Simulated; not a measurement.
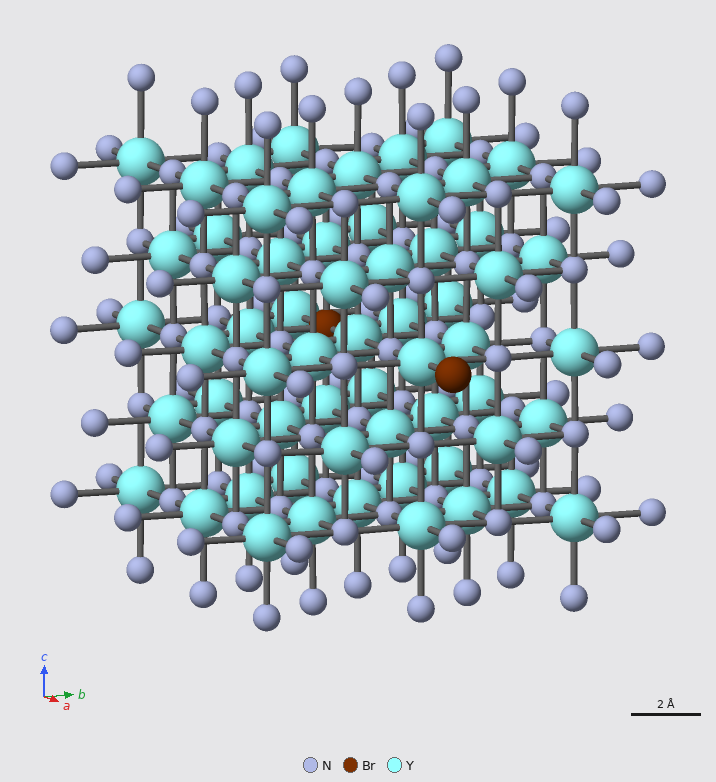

Figure 1. The input geometry (ball-and-stick view of the cell of the calculation, seen slightly off an axis; bonded neighbours outside the cell are drawn too). Near neighbours in the crystal (not all of them lie inside the picture): N has 6 Y at 2.37 to 2.50 Å; Br has 6 Y at 2.39 to 2.46 Å; Y has 6 N at 2.37 to 2.50 Å; Y has 1 Br at 2.39 to 2.46 Å and 5 N at 2.39 to 2.48 Å.

**Geometry relaxation, with input and output: Y$_{32}$N$_{31}$Br (part 1 of 2)**

- system: Y$_{32}$N$_{31}$Br (defect cell, 64 atoms in the cell)
- method: DFT, PBEsol, PAW, plane waves

Input file:
```yaml
crystal:
  lattice:
    - [9.712896, 0.000000, 0.000000]
    - [0.000000, 9.712896, 0.000000]
    - [0.000000, 0.000000, 9.712896]
  atoms:
    - { symbol: N, position: [0.249898, 0.001033, 0.998188] }
    - { symbol: N, position: [0.250549, 0.003588, 0.500250] }
    - { symbol: N, position: [0.246989, 0.499585, 0.000458] }
    - { symbol: N, position: [0.750358, 0.000154, 0.999723] }
    - { symbol: N, position: [0.751114, 0.001738, 0.501665] }
    - { symbol: N, position: [0.746992, 0.500662, 0.001571] }
    - { symbol: N, position: [0.753387, 0.502819, 0.499030] }
    - { symbol: N, position: [0.000104, 0.251460, 0.999012] }
    - { symbol: N, position: [0.001181, 0.247610, 0.504860] }
    - { symbol: N, position: [0.001333, 0.749850, 0.998460] }
    - { symbol: N, position: [0.000806, 0.748821, 0.498567] }
    - { symbol: N, position: [0.501147, 0.245848, 0.996993] }
    - { symbol: N, position: [0.497666, 0.248089, 0.499534] }
    - { symbol: N, position: [0.503120, 0.750346, 0.999839] }
    - { symbol: N, position: [0.499726, 0.752959, 0.500580] }
    - { symbol: N, position: [0.000901, 0.000420, 0.253204] }
    - { symbol: N, position: [0.001926, 0.996542, 0.753728] }
    - { symbol: N, position: [0.999300, 0.499010, 0.249163] }
    - { symbol: N, position: [0.997869, 0.500322, 0.749767] }
    - { symbol: N, position: [0.497755, 0.002926, 0.252188] }
    - { symbol: N, position: [0.501616, 0.996294, 0.752174] }
    - { symbol: N, position: [0.498671, 0.501507, 0.253037] }
    - { symbol: N, position: [0.495598, 0.501106, 0.750018] }
    - { symbol: N, position: [0.248224, 0.247003, 0.251086] }
    - { symbol: N, position: [0.250834, 0.248495, 0.749435] }
    - { symbol: N, position: [0.247600, 0.747108, 0.251844] }
    - { symbol: N, position: [0.247939, 0.748735, 0.747931] }
    - { symbol: N, position: [0.748205, 0.248689, 0.251521] }
    - { symbol: N, position: [0.751615, 0.251253, 0.750635] }
    - { symbol: N, position: [0.747974, 0.750917, 0.248753] }
    - { symbol: N, position: [0.754441, 0.751176, 0.749378] }
    - { symbol: Br, position: [0.247616, 0.502684, 0.498400] }
    - { symbol: Y, position: [0.003032, 0.997140, 0.997963] }
    - { symbol: Y, position: [0.997204, 0.000288, 0.501933] }
    - { symbol: Y, position: [0.002644, 0.498936, 0.004088] }
    - { symbol: Y, position: [0.999167, 0.502267, 0.501657] }
    - { symbol: Y, position: [0.499884, 0.999415, 0.999561] }
    - { symbol: Y, position: [0.499814, 0.004360, 0.498805] }
    - { symbol: Y, position: [0.501185, 0.496860, 0.998961] }
    - { symbol: Y, position: [0.500904, 0.499607, 0.501900] }
    - { symbol: Y, position: [0.252261, 0.248685, 0.997736] }
    - { symbol: Y, position: [0.250732, 0.252987, 0.498126] }
    - { symbol: Y, position: [0.252676, 0.747351, 0.000016] }
    - { symbol: Y, position: [0.249525, 0.748352, 0.499935] }
    - { symbol: Y, position: [0.750514, 0.247098, 0.998413] }
    - { symbol: Y, position: [0.750275, 0.251488, 0.496917] }
    - { symbol: Y, position: [0.749943, 0.751006, 0.998971] }
    - { symbol: Y, position: [0.747683, 0.749196, 0.499869] }
    - { symbol: Y, position: [0.251058, 0.998513, 0.250499] }
    - { symbol: Y, position: [0.251268, 0.999020, 0.750594] }
    - { symbol: Y, position: [0.250689, 0.497659, 0.250873] }
    - { symbol: Y, position: [0.249273, 0.499582, 0.746919] }
    - { symbol: Y, position: [0.752196, 0.999436, 0.250154] }
    - { symbol: Y, position: [0.749745, 0.001190, 0.748557] }
    - { symbol: Y, position: [0.749700, 0.502201, 0.248532] }
    - { symbol: Y, position: [0.751542, 0.500839, 0.751977] }
    - { symbol: Y, position: [0.001601, 0.251840, 0.247426] }
    - { symbol: Y, position: [0.000294, 0.249586, 0.752772] }
    - { symbol: Y, position: [0.001250, 0.749126, 0.250306] }
    - { symbol: Y, position: [0.002300, 0.750879, 0.752172] }
    - { symbol: Y, position: [0.498801, 0.250556, 0.253469] }
    - { symbol: Y, position: [0.500747, 0.248436, 0.749765] }
    - { symbol: Y, position: [0.500067, 0.749335, 0.247166] }
    - { symbol: Y, position: [0.499694, 0.746568, 0.749908] }
  symmetry: { detect: false }
kpoints:
  mp_grid: { grid: [1, 1, 1], shift: [0.25, 0.25, 0.25] }
hamiltonian:
  xc: pbesol
scf:
  occupations: { method: fermi_dirac, width: 0.01 }
relax:
  f_tol: 0.03
  max_steps: 80
  escape_saddle: false
  adjacent_minimum: "off"
output:
  forces: true
  eigenvalues: true
  populations: true
```

Launch command:
```bash
dft run in.yaml --threads 8 --pin off --max-ram 15200MiB --runs-dir r --events-out ev --progress --plain
```

Log:
```
Pseudopotentials: kind: paw
Functional definition: PBEsol
  exchange = pbesol_x
  correlation = pbesol_c
Crystal: 64 atoms, lattice volume = 916.318 Å³
Basis set: ecut = 420 eV, 17845 PW (Γ), exchange–correlation on 144×144×144 points (8 copies of the dense FFT grid, shifted against one another)
Bands: 321, of which v1, the nominal top of the filled ones, is band 257 counted from 1 (256 counted from 0)
Symmetry: 1 space group operations
k-points: 1
Non-local potential: N, projectors of the file, l = 0: 2, l = 1: 2, l = 2: 1
Non-local potential: Br, projectors of the file, l = 0: 2, l = 1: 2, l = 2: 2
Non-local potential: Y, projectors of the file, l = 0: 3, l = 1: 2, l = 2: 2, l = 3: 1
PAW form: soft (Blöchl's): semilocal exchange-correlation on the pseudo side does not see the compensation charge
PAW frozen core: N, regenerated for the run's functional, and the local potential with it (the file was generated under x = pbe(κ = 0.804, μ = 0.2195149727645171), c = pbe(β = 0.06672455060314922))
PAW frozen core: Br, regenerated for the run's functional, and the local potential with it (the file was generated under x = pbe(κ = 0.804, μ = 0.2195149727645171), c = pbe(β = 0.06672455060314922))
PAW frozen core: Y, regenerated for the run's functional, and the local potential with it (the file was generated under x = pbe(κ = 0.804, μ = 0.2195149727645171), c = pbe(β = 0.06672455060314922))
PAW one-centre angular grid: N, 110 points (default); XC on 64 Gauss nodes
PAW one-centre angular grid: Br, 110 points (default); XC on 64 Gauss nodes
PAW one-centre angular grid: Y, 590 points (default); XC on 64 Gauss nodes
Initial density: superposition of atomic densities (neutral atoms: chi_scale 0, normalization atom), corrected by the library's trained network
Initial wavefunctions: pseudopotential atomic-orbital guess
Functional: x = pbesol(κ = 0.804, μ = 0.12345679012345678), c = pbesol(β = 0.046)
SCF iter   1: F=—  HF=-136023.426087 eV  |F-HF|=—  |Δ(HF+E_count)|=         —  Δρ=1.59e-2  dr2=3.12e0  ethr=1.77e-3  ⟨swp⟩=5.0  Hψ=1043  notcnv=0  defer=53
preconditioner: auto → Kerker (q_TF=auto, 2.478 Å⁻¹)  [metal: Δε(μ)=0.012 eV  Ē_g=15.508 eV  σ=0.010 eV  W_gap=0.30  n_scr=250 (ndim 8)  ℏωp=26.0 eV  f_vac=0.000  D(μ)=95.35/eV (n_scr^D=1236)]
SCF iter   2: F=—  HF=-136022.925822 eV  |F-HF|=—  |Δ(HF+E_count)|=   5.00e-1  Δρ=5.51e-3  dr2=5.26e-1  ethr=6.06e-4  ⟨swp⟩=2.0  Hψ=373  notcnv=0  defer=56
SCF iter   3: F=—  HF=-136022.831788 eV  |F-HF|=—  |Δ(HF+E_count)|=   9.40e-2  Δρ=1.21e-3  dr2=4.73e-2  ethr=1.02e-4  ⟨swp⟩=2.0  Hψ=401  notcnv=0  defer=56
SCF iter   4: F=—  HF=-136022.825068 eV  |F-HF|=—  |Δ(HF+E_count)|=   6.72e-3  Δρ=2.89e-4  dr2=4.09e-3  ethr=9.21e-6  ⟨swp⟩=2.0  Hψ=367  notcnv=0  defer=56
SCF iter   5: F=—  HF=-136022.825877 eV  |F-HF|=—  |Δ(HF+E_count)|=   8.09e-4  Δρ=1.17e-4  dr2=1.08e-3  ethr=7.96e-7  ⟨swp⟩=2.0  Hψ=404  notcnv=0  defer=56
SCF iter   6: F=—  HF=-136022.825717 eV  |F-HF|=—  |Δ(HF+E_count)|=   1.60e-4  Δρ=4.98e-5  dr2=1.22e-4  ethr=2.09e-7  ⟨swp⟩=2.0  Hψ=363  notcnv=0  defer=56
SCF iter   7: F=—  HF=-136022.825698 eV  |F-HF|=—  |Δ(HF+E_count)|=   1.91e-5  Δρ=2.22e-5  dr2=2.42e-5  ethr=2.37e-8  ⟨swp⟩=2.0  Hψ=329  notcnv=0  defer=56
SCF iter   8: F=-136022.825692 eV  HF=-136022.825694 eV  |F-HF|=2.26e-6  |Δ(HF+E_count)|=   3.95e-6  Δρ=1.01e-5  dr2=2.76e-6  ethr=4.38e-9  ⟨swp⟩=15.0  Hψ=1488  notcnv=0
SCF 1 converged in 8 iterations: F = -136022.825692 eV  dr2 = 2.76e-6
  greatest PAW one-centre occupation: 0.993 electrons in one spin orbital (limit 2), on the Y atom at site 59 (counted from 0), in its partial waves of l = 0
relax step   1: F+E_penalty+E_count = -136022.82569156 eV  Δ(F+E_penalty+E_count) = +0.000e0 eV  max|allowed force component| = 6.543e0 eV/Å  Δτ_max = 0.0000 Å  (8 SCF iters, dr2 threshold 2.25e-5 eV, accepted)
Initial density: handed on by an earlier stage of this run
Initial wavefunctions: those handed on with the density
iter 1 solved again at ethr=7.56e-4 eV; its pass at ethr=3.10e-3 eV (dr2=3.88e0 eV) is discarded
SCF iter   1: F=—  HF=-136027.413260 eV  |F-HF|=—  |Δ(HF+E_count)|=         —  Δρ=1.14e-2  dr2=3.82e0  ethr=7.56e-4  ⟨swp⟩=1.0  Hψ=1044  notcnv=0  defer=56
preconditioner: auto → Resta (q_TF=auto, 2.478 Å⁻¹)  ε∞=3.8  [insulator: Δε(μ)=0.023 eV  Ē_g=15.617 eV  σ=0.010 eV  W_gap=0.52  n_scr=250 (ndim 8)  ℏωp=26.0 eV  f_vac=0.000  D(μ)=81.17/eV (n_scr^D=1020)  ε∞_Penn≈3.8]
SCF iter   2: F=—  HF=-136026.695309 eV  |F-HF|=—  |Δ(HF+E_count)|=   7.18e-1  Δρ=4.09e-3  dr2=4.71e-1  ethr=7.43e-4  ⟨swp⟩=3.0  Hψ=406  notcnv=0  defer=56
preconditioner: auto → Kerker (q_TF=auto, 2.478 Å⁻¹)  [metal: Δε(μ)=0.015 eV  Ē_g=15.618 eV  σ=0.010 eV  W_gap=0.36  n_scr=250 (ndim 8)  ℏωp=26.0 eV  f_vac=0.000  D(μ)=100.53/eV (n_scr^D=1356)]
SCF iter   3: F=—  HF=-136026.590534 eV  |F-HF|=—  |Δ(HF+E_count)|=   1.05e-1  Δρ=1.36e-3  dr2=3.69e-2  ethr=9.17e-5  ⟨swp⟩=3.0  Hψ=606  notcnv=0  defer=56
SCF iter   4: F=—  HF=-136026.580871 eV  |F-HF|=—  |Δ(HF+E_count)|=   9.66e-3  Δρ=3.73e-4  dr2=6.65e-3  ethr=7.18e-6  ⟨swp⟩=3.0  Hψ=501  notcnv=0  defer=56
SCF iter   5: F=—  HF=-136026.579302 eV  |F-HF|=—  |Δ(HF+E_count)|=   1.57e-3  Δρ=1.43e-4  dr2=1.21e-3  ethr=1.29e-6  ⟨swp⟩=2.0  Hψ=492  notcnv=0  defer=56
SCF iter   6: F=—  HF=-136026.579124 eV  |F-HF|=—  |Δ(HF+E_count)|=   1.77e-4  Δρ=5.71e-5  dr2=1.43e-4  ethr=2.35e-7  ⟨swp⟩=2.0  Hψ=364  notcnv=0  defer=56
SCF iter   7: F=-136026.579084 eV  HF=-136026.579098 eV  |F-HF|=1.43e-5  |Δ(HF+E_count)|=   2.58e-5  Δρ=2.61e-5  dr2=1.70e-5  ethr=1.95e-8  ⟨swp⟩=17.0  Hψ=1697  notcnv=0
SCF 2 converged in 7 iterations: F = -136026.579084 eV  dr2 = 1.70e-5
  greatest PAW one-centre occupation: 0.993 electrons in one spin orbital (limit 2), on the Y atom at site 35 (counted from 0), in its partial waves of l = 0
relax step   2: F+E_penalty+E_count = -136026.57908415 eV  Δ(F+E_penalty+E_count) = -3.753e0 eV  max|allowed force component| = 9.157e-1 eV/Å  Δτ_max = 0.1950 Å  (7 SCF iters, dr2 threshold 1.00e-4 eV, accepted)
preconditioner: auto → Resta (q_TF=auto, 2.478 Å⁻¹)  ε∞=3.8  [insulator: Δε(μ)=0.045 eV  Ē_g=15.603 eV  σ=0.010 eV  W_gap=0.81  n_scr=250 (ndim 8)  ℏωp=26.0 eV  f_vac=0.000  D(μ)=34.73/eV (n_scr^D=256)  ε∞_Penn≈3.8]
relax step   3: F+E_penalty+E_count = -136026.96811275 eV  Δ(F+E_penalty+E_count) = -3.890e-1 eV  max|allowed force component| = 2.781e-1 eV/Å  Δτ_max = 0.0847 Å  (6 SCF iters, dr2 threshold 5.24e-5 eV, accepted)
preconditioner: auto → Resta (q_TF=auto, 2.478 Å⁻¹)  ε∞=3.8  [insulator: Δε(μ)=0.036 eV  Ē_g=15.576 eV  σ=0.010 eV  W_gap=0.71  n_scr=250 (ndim 8)  ℏωp=26.0 eV  f_vac=0.000  D(μ)=50.32/eV (n_scr^D=460)  ε∞_Penn≈3.8]
SCF iter   6: F=-136027.008532 eV  HF=-136027.008532 eV  |F-HF|=4.74e-9  |Δ(HF+E_count)|=   4.66e-8  Δρ=1.16e-6  dr2=1.20e-8  ethr=5.48e-11  ⟨swp⟩=12.0  Hψ=1467  notcnv=0
SCF 4 converged in 6 iterations: F = -136027.008532 eV  dr2 = 1.20e-8
  greatest PAW one-centre occupation: 0.993 electrons in one spin orbital (limit 2), on the Y atom at site 43 (counted from 0), in its partial waves of l = 0
relax step   4: F+E_penalty+E_count = -136027.00853236 eV  Δ(F+E_penalty+E_count) = -4.042e-2 eV  max|allowed force component| = 6.972e-2 eV/Å  Δτ_max = 0.0179 Å  (6 SCF iters, dr2 threshold 4.83e-6 eV, accepted)
SCF iter   1: F=—  HF=-136027.016106 eV  |F-HF|=—  |Δ(HF+E_count)|=         —  Δρ=6.70e-4  dr2=6.44e-3  ethr=3.38e-5  ⟨swp⟩=2.0  Hψ=482  notcnv=0  defer=56
preconditioner: auto → Resta (q_TF=auto, 2.478 Å⁻¹)  ε∞=3.8  [insulator: Δε(μ)=0.054 eV  Ē_g=15.580 eV  σ=0.010 eV  W_gap=0.87  n_scr=250 (ndim 8)  ℏωp=26.0 eV  f_vac=0.000  D(μ)=23.79/eV (n_scr^D=170)  ε∞_Penn≈3.8]
SCF iter   2: F=—  HF=-136027.014721 eV  |F-HF|=—  |Δ(HF+E_count)|=   1.39e-3  Δρ=3.52e-4  dr2=1.61e-3  ethr=1.25e-6  ⟨swp⟩=2.0  Hψ=373  notcnv=0  defer=56
SCF iter   3: F=—  HF=-136027.014289 eV  |F-HF|=—  |Δ(HF+E_count)|=   4.32e-4  Δρ=6.14e-5  dr2=2.71e-5  ethr=3.14e-7  ⟨swp⟩=2.0  Hψ=384  notcnv=0  defer=56
SCF iter   4: F=—  HF=-136027.015719 eV  |F-HF|=—  |Δ(HF+E_count)|=   1.43e-3  Δρ=1.49e-5  dr2=1.59e-6  ethr=5.27e-9  ⟨swp⟩=2.0  Hψ=491  notcnv=0  defer=56
SCF iter   5: F=—  HF=-136027.015719 eV  |F-HF|=—  |Δ(HF+E_count)|=   1.72e-7  Δρ=3.81e-6  dr2=1.33e-7  ethr=3.09e-10  ⟨swp⟩=2.0  Hψ=395  notcnv=0  defer=56
SCF iter   6: F=-136027.015719 eV  HF=-136027.015719 eV  |F-HF|=6.40e-10  |Δ(HF+E_count)|=   2.56e-9  Δρ=9.08e-7  dr2=6.13e-9  ethr=1.95e-11  ⟨swp⟩=12.0  Hψ=1407  notcnv=0
SCF 5 converged in 6 iterations: F = -136027.015719 eV  dr2 = 6.13e-9
relax step   5: F+E_penalty+E_count = -136027.01571921 eV  Δ(F+E_penalty+E_count) = -7.187e-3 eV  max|allowed force component| = 3.865e-2 eV/Å  Δτ_max = 0.0127 Å  (6 SCF iters, accepted)
SCF iter   1: F=—  HF=-136027.016419 eV  |F-HF|=—  |Δ(HF+E_count)|=         —  Δρ=3.93e-4  dr2=2.43e-3  ethr=3.41e-6  ⟨swp⟩=2.0  Hψ=514  notcnv=0  defer=56
preconditioner: auto → Resta (q_TF=auto, 2.478 Å⁻¹)  ε∞=3.8  [insulator: Δε(μ)=0.058 eV  Ē_g=15.580 eV  σ=0.010 eV  W_gap=0.90  n_scr=250 (ndim 8)  ℏωp=26.0 eV  f_vac=0.000  D(μ)=19.46/eV (n_scr^D=122)  ε∞_Penn≈3.8]
SCF iter   2: F=—  HF=-136027.015835 eV  |F-HF|=—  |Δ(HF+E_count)|=   5.84e-4  Δρ=1.91e-4  dr2=5.24e-4  ethr=4.74e-7  ⟨swp⟩=1.0  Hψ=370  notcnv=0  defer=56
SCF iter   3: F=—  HF=-136027.015672 eV  |F-HF|=—  |Δ(HF+E_count)|=   1.63e-4  Δρ=3.34e-5  dr2=1.05e-5  ethr=1.02e-7  ⟨swp⟩=2.0  Hψ=390  notcnv=0  defer=56
SCF iter   4: F=—  HF=-136027.017093 eV  |F-HF|=—  |Δ(HF+E_count)|=   1.42e-3  Δρ=8.73e-6  dr2=4.97e-7  ethr=2.05e-9  ⟨swp⟩=2.0  Hψ=490  notcnv=0  defer=56
iter 5 did not close the SCF: its close was put off for the readings that it lacked (scf_convergence_deferred on its scf_iter line)
SCF iter   5: F=-136027.017093 eV  HF=-136027.017093 eV  |F-HF|=6.87e-9  |Δ(HF+E_count)|=   3.64e-8  Δρ=2.02e-6  dr2=2.92e-8  ethr=9.66e-11  ⟨swp⟩=2.0  Hψ=395  notcnv=0  defer=56
SCF iter   6: F=-136027.017093 eV  HF=-136027.017093 eV  |F-HF|=9.02e-10  |Δ(HF+E_count)|=   3.81e-9  Δρ=4.92e-7  dr2=2.08e-9  ethr=5.68e-12  ⟨swp⟩=9.0  Hψ=1208  notcnv=0
SCF 6 converged in 6 iterations: F = -136027.017093 eV  dr2 = 2.08e-9
relax step   6: F+E_penalty+E_count = -136027.01709330 eV  Δ(F+E_penalty+E_count) = -1.374e-3 eV  max|allowed force component| = 2.644e-2 eV/Å  Δτ_max = 0.0049 Å  (6 SCF iters, accepted)
```

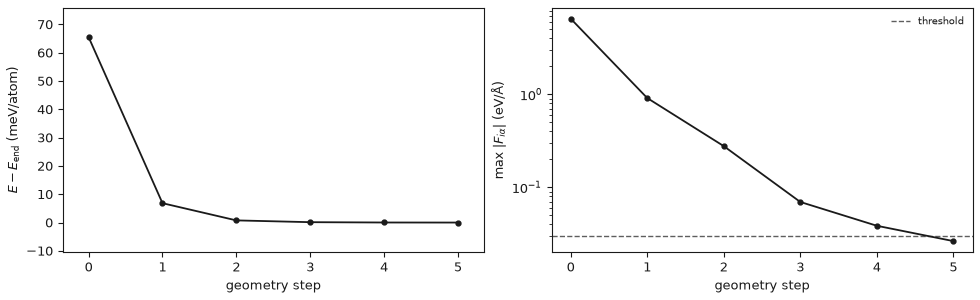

Figure 2. Progress of the relaxation, step by step (the first geometry is step 0 here and step 1 in the log).

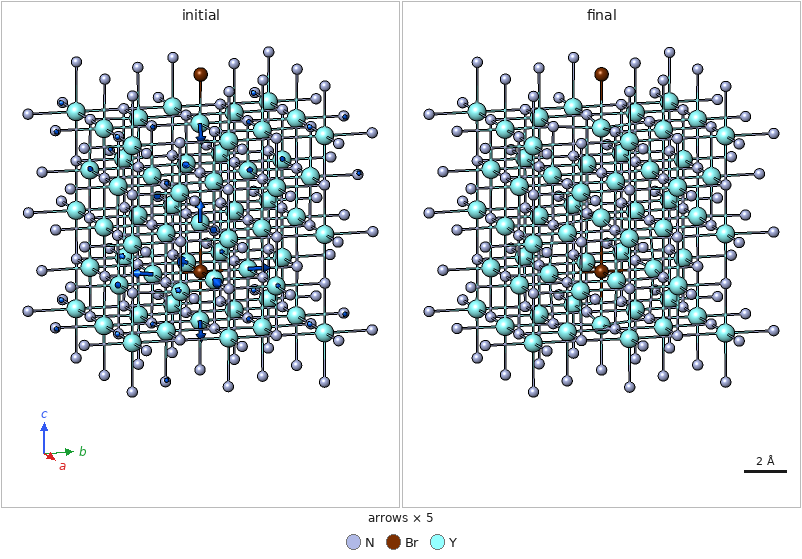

Figure 3. Before (left) and after (right) the relaxation, at one scale (ball-and-stick view of the cell of the calculation (origin shifted), with bonded neighbours outside it, seen slightly off an axis). The blue arrows give the displacements, magnified 5 times. The energy falls by 65.5 meV per atom in 5 geometry steps. The largest force component goes from 6.5 to 0.026 eV/Å. Y52 moves most: 0.24 Å. By element the largest moves are Y 0.24 Å, N 0.07 Å, Br 0.02 Å. The cell doesn't change. Among the contacts that change: N2–Y44 2.479 → 2.223 Å, N3–Y52 2.463 → 2.211 Å, Br32–Y44 2.386 → 2.630 Å, N7–Y40 2.453 → 2.209 Å. Among the angles that change: Y42–N25–Y52 88.4° → 100.2°, Y44–N27–Y52 89.7° → 100.7°, Y42–N24–Y51 88.7° → 99.4°. (Atoms are counted from 1 in the order of the input.)

A run of the PBEsol relaxation behind this (64 atoms in its input) took 4.8 s of wall time on one NVIDIA GB200 GPU, with 8 threads of Arm Neoverse V2. The host was shared with other jobs. The program was a development build.
